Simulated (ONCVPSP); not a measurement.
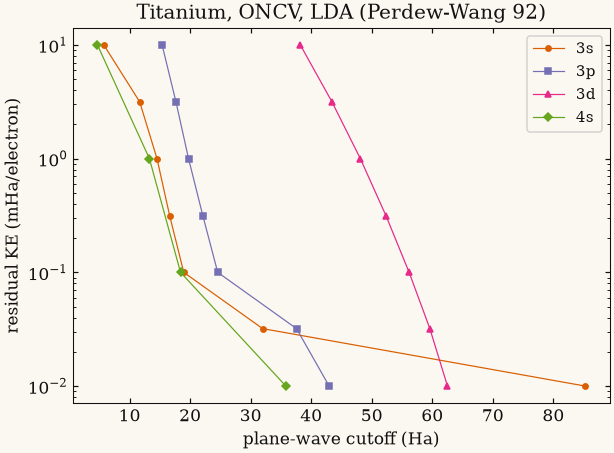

Residual kinetic energy of the pseudo-waves (the first of each channel, and further valence shells) beyond the plane-wave cutoff, as the generator prints it.

```yaml
element: titanium (Ti)
generator: ONCVPSP 4.0.1
type: optimised norm-conserving Vanderbilt (ONCV)
functional: LDA (Perdew-Wang 92)
relativity: scalar-relativistic
frozen_core: [Ne]
valence_charge: 12
reference_configuration: 3s2 3p6 3d2 4s0.5 (charge +1.5)
partial_waves: 3s+4s: rc 1.50 bohr, ncon 3, nbas 8, qcut 6.3 1/bohr, 3 projectors, debl 0.4 Ha; 3p: rc 1.55 bohr, ncon 4, nbas 7, qcut 11.2 1/bohr, 2 projectors, debl 2.9 Ha; 3d: rc 1.50 bohr, ncon 5, nbas 9, qcut 12.1 1/bohr, local
local_potential: the d channel
core_correction: Teter function, fcfact 4.25, rcfact 1.4
```

In the s channel the program set the typed energies aside and used -2.713, -0.507, 0.250 Ha.

### Which cutoffs does the potential need for its occupied states?

48 Ha for 1 mHa and 56 Ha for 0.1 mHa per electron. The first is set by 3d.

### At which cutoff does each wave reach 1 mHa per electron?

3d: 48 Ha; 3p: 20 Ha; 3s: 15 Ha; 4s: 13 Ha.

### Which wave is the hardest at 1 mHa per electron, and which settings govern it?

3d, with rc = 1.50 bohr and qcut = 12.1 1/bohr. The optimisation minimises, but can't always remove, the kinetic energy above qcut²/2 = 73.2 Ha, and a larger rc would as a rule soften the wave at some cost in transferability.

Time and hardware: the ONCVPSP run behind this needed 4.2 s of wall time on one thread (processor not recorded).
